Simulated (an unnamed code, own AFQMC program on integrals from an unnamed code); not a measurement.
# The zirconium atom (triplet): quantum Monte Carlo beside coupled cluster, def2-TZVPP, part 2 of 2

unnamed code, Gaussian basis, and an in-house AFQMC program on its integrals; all values are calculated; def2-TZVPP, frozen cores.

## 13. Phaseless AFQMC, CISD trial on UHF

It reads the integrals that the CCSD(T) run on this determinant wrote.

On the command line:

```console
$ afqmc ham --method phaseless --trial cisd --walkers 4000 --populations 20 --least-time 60 --time-step 0.005 --steps-per-block 50 --equilibration-blocks 40 --max-blocks 4000 --target-error 7e-05 --factor-cut 1e-05 --start spin_pure --seed 8331 --release-times 0.24,0.5,1,1.5 --release-step 0.02 --release-every 3 --taylor-order 6
```

The log of the run:

```text
orbitals 52  electrons 3 1  factors 371 of 372
reference energy -46.44454942 Eh
CCSD correlation -0.05707657 Eh in 12 cycles, weight of the determinant in the CISD state 0.9052
energy of the start -46.501604 Eh
 block  time / (1/Eh)  mean weight  energy / Eh
     1     0.250  1.0000  -46.501675
     2     0.500  1.0000  -46.501940
     3     0.750  1.0000  -46.502249
     4     1.000  1.0000  -46.502529
     5     1.250  1.0000  -46.502774
     6     1.500  1.0000  -46.503010
     7     1.750  0.9999  -46.503255
     8     2.000  1.0000  -46.503424
     9     2.250  1.0001  -46.503593
    10     2.500  1.0000  -46.503795
    11     2.750  1.0000  -46.503962
    13     3.250  0.9999  -46.504246
    15     3.750  0.9999  -46.504296
    17     4.250  1.0000  -46.504417
    19     4.750  1.0000  -46.504538
    21     5.250  1.0000  -46.504492
    23     5.750  1.0000  -46.504574
    25     6.250  1.0000  -46.504628
    27     6.750  0.9999  -46.504590
    29     7.250  0.9999  -46.504889
    31     7.750  0.9999  -46.504974
    33     8.250  0.9998  -46.504730
    35     8.750  0.9999  -46.504829
    37     9.250  1.0000  -46.504899
    39     9.750  1.0000  -46.504719
    41    10.250  1.0000  -46.504693
    43    10.750  1.0000  -46.504855
    45    11.250  1.0000  -46.504733
    47    11.750  0.9999  -46.504846
    49    12.250  1.0001  -46.504971
    51    12.750  0.9999  -46.504774
    53    13.250  0.9999  -46.504944
    55    13.750  0.9994  -46.504961
    57    14.250  1.0000  -46.505004
    59    14.750  0.9998  -46.504653
    61    15.250  1.0001  -46.504698
    63    15.750  1.0000  -46.504673
    65    16.250  1.0000  -46.504907
    67    16.750  0.9996  -46.504552
    69    17.250  0.9999  -46.504523
    71    17.750  1.0003  -46.504543
    73    18.250  0.9996  -46.504209
    75    18.750  0.9997  -46.504259
    77    19.250  1.0000  -46.504267
    79    19.750  0.9999  -46.504312
    81    20.250  0.9996  -46.504282
    83    20.750  0.9999  -46.504445
    85    21.250  1.0002  -46.504607
    87    21.750  0.9998  -46.504474
    89    22.250  1.0002  -46.504473
error from the spread of 20 populations
released: time / (1/Eh)  energy / Eh  error  mean overlap
  0.24  -46.504802  0.000068  0.9992
  0.50  -46.504942  0.000059  0.9985
  1.00  -46.505109  0.000061  0.9999
  1.50  -46.505088  0.000218  1.0022
energy -46.504642 +/- 0.000050 Eh
```

Energy -1265.4558 ± 0.0013 eV. The run doesn't count as converged. Caveats: constraint bias not in the error; halves of the run differ.

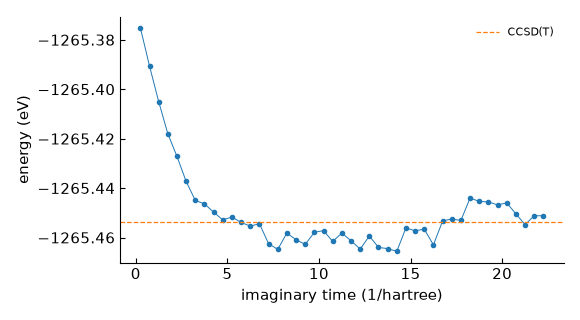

Block energies along the walk.

## 14. Phaseless AFQMC, single-determinant trial on UHF

It reads the integrals that the CCSD(T) run on this determinant wrote.

On the command line:

```console
$ afqmc ham --method phaseless --trial hf --walkers 4000 --populations 20 --least-time 40 --time-step 0.005 --steps-per-block 20 --equilibration-blocks 160 --max-blocks 4000 --target-error 0.00036 --factor-cut 1e-05 --start spin_pure --seed 3451 --taylor-order 6
```

The log of the run:

```text
orbitals 52  electrons 3 1  factors 371 of 372
reference energy -46.44454942 Eh
CCSD correlation -0.05707657 Eh in 12 cycles, weight of the determinant in the CISD state 0.9052
energy of the start -46.444616 Eh
 block  time / (1/Eh)  mean weight  energy / Eh
     1     0.100  1.0001  -46.450292
     2     0.200  1.0001  -46.455079
     3     0.300  1.0003  -46.459247
     4     0.400  1.0001  -46.463034
     5     0.500  1.0001  -46.466093
     6     0.600  1.0002  -46.468745
     7     0.700  1.0001  -46.471158
     8     0.800  1.0001  -46.473234
     9     0.900  1.0001  -46.475150
    10     1.000  1.0001  -46.476945
    17     1.700  1.0001  -46.485285
    25     2.500  1.0000  -46.490896
    33     3.300  1.0000  -46.494894
    41     4.100  1.0001  -46.498853
    49     4.900  0.9999  -46.499809
    57     5.700  0.9999  -46.499785
    65     6.500  1.0000  -46.500858
    73     7.300  0.9998  -46.502000
    81     8.100  0.9998  -46.504144
    89     8.900  0.9999  -46.502604
    97     9.700  1.0000  -46.500927
   105    10.500  1.0001  -46.500579
   113    11.300  1.0000  -46.504658
   121    12.100  0.9998  -46.501647
   129    12.900  1.0001  -46.501230
   137    13.700  0.9999  -46.502232
   145    14.500  0.9999  -46.501195
   153    15.300  1.0000  -46.500082
   161    16.100  1.0000  -46.501702
   169    16.900  0.9998  -46.500729
   177    17.700  0.9998  -46.498622
   185    18.500  0.9997  -46.498522
   193    19.300  1.0001  -46.499641
   201    20.100  1.0002  -46.499031
   209    20.900  0.9999  -46.500163
   217    21.700  1.0001  -46.499514
   225    22.500  1.0002  -46.500685
   233    23.300  1.0003  -46.499971
   241    24.100  1.0002  -46.500853
   249    24.900  0.9997  -46.500378
   257    25.700  0.9999  -46.499197
   265    26.500  1.0001  -46.500026
   273    27.300  1.0002  -46.498497
   281    28.100  1.0001  -46.499036
   289    28.900  1.0000  -46.497496
   297    29.700  1.0001  -46.499135
   305    30.500  1.0000  -46.498034
   313    31.300  0.9999  -46.497886
   321    32.100  1.0001  -46.499394
   329    32.900  1.0001  -46.500088
error from the spread of 20 populations
energy -46.499591 +/- 0.000442 Eh
```

Energy -1265.3183 ± 0.0120 eV. Caveats: constraint bias not in the error.

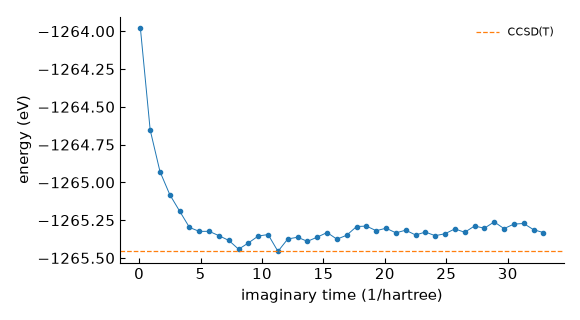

Block energies along the walk.

## 15. Free-projection AFQMC, CISD trial on UHF

It reads the integrals that the CCSD(T) run on this determinant wrote.

On the command line:

```console
$ afqmc ham --method free --trial cisd --walkers 4000 --time-step 0.03 --max-blocks 4000 --target-error 0.00014 --factor-cut 1e-05 --seed 6409 --times 0,0.3,0.6,1.2,1.8,2.4,3.6,4.8,6 --taylor-order 8
```

The log of the run:

```text
orbitals 52  electrons 3 1  factors 371 of 372
reference energy -46.44454942 Eh
CCSD correlation -0.05707657 Eh in 12 cycles, weight of the determinant in the CISD state 0.9052
repeat  energy at the last time / Eh  error
    10  -46.505527  0.000036
    20  -46.505499  0.000031
    30  -46.505530  0.000028
time / (1/Eh)  energy / Eh  error  mean overlap
  0.00  -46.501627  0.000001  1.1045
  0.30  -46.502900  0.000006  1.1048
  0.60  -46.503633  0.000009  1.1043
  1.20  -46.504415  0.000010  1.1047
  1.80  -46.504818  0.000012  1.1051
  2.40  -46.505050  0.000013  1.1056
  3.60  -46.505307  0.000016  1.1081
  4.80  -46.505441  0.000020  1.1080
  6.00  -46.505537  0.000028  1.1116
energy -46.505537 +/- 0.000028 Eh
```

Hardware: 1 × NVIDIA H100 80GB HBM3 with 2 threads of AMD EPYC 7R13 (Zen 3), shared host.

Energy -1265.4801 ± 0.0008 eV. Caveats: remainder of the start not in the error.

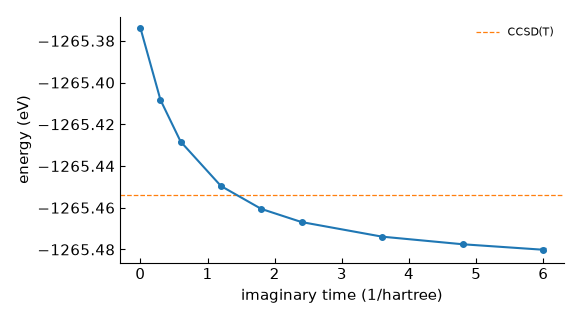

Energy against projection time, with error bars.

## 16. AFQMC on the ladder

The full CI on restricted orbitals is not used as the yardstick for these unrestricted rows.

On the UHF determinant, counted from CCSDT(Q) (a yardstick, not exact):

| level | energy (eV) | from CCSDT(Q) (meV) | statistical error (meV) |
| --- | --- | --- | --- |
| HF | -1263.8206 | +1667.6 |  |
| MP2 | -1265.0369 | +451.3 |  |
| CCSD | -1265.3737 | +114.5 |  |
| CCSD(T) | -1265.4538 | +34.4 |  |
| CCSDT(Q) | -1265.4882 | 0.0 |  |
| Phaseless AFQMC, single-determinant trial, step 0.005, 4000 walkers | -1265.3183 | +169.9 | 12.0 |
| Free-projection AFQMC, CISD trial, step 0.03, 4000 walkers | -1265.4801 | +8.1 | 0.8 |

The functionals' totals stand on their own zeros and serve differences with other points: PBE -1276.249 eV; r2SCAN -1276.653 eV; PBE0 -1275.753 eV; B3LYP -1276.745 eV; wB97M-V -1273.972 eV; B2PLYP -1272.045 eV.

## 17. What came out

What follows sums up all 2 parts.

| quantity | value |
| --- | --- |
| CCSD(T) on UHF from CCSDT(Q) | +34.4 meV |
| Phaseless AFQMC, single-determinant trial on UHF from CCSDT(Q) | +169.9 ± 12.0 meV |
| Free-projection AFQMC, CISD trial on UHF from CCSDT(Q) | +8.1 ± 0.8 meV |

What this shows: Free projection has no constraint; at the last time it gives +8.1 ± 0.8 meV, and from a start that isn't spin pure other spins can mix in. Error bars are statistical and leave out the constraint, the time step and what remains of the start. Zr carries a core potential, and spin-orbit coupling is left out.
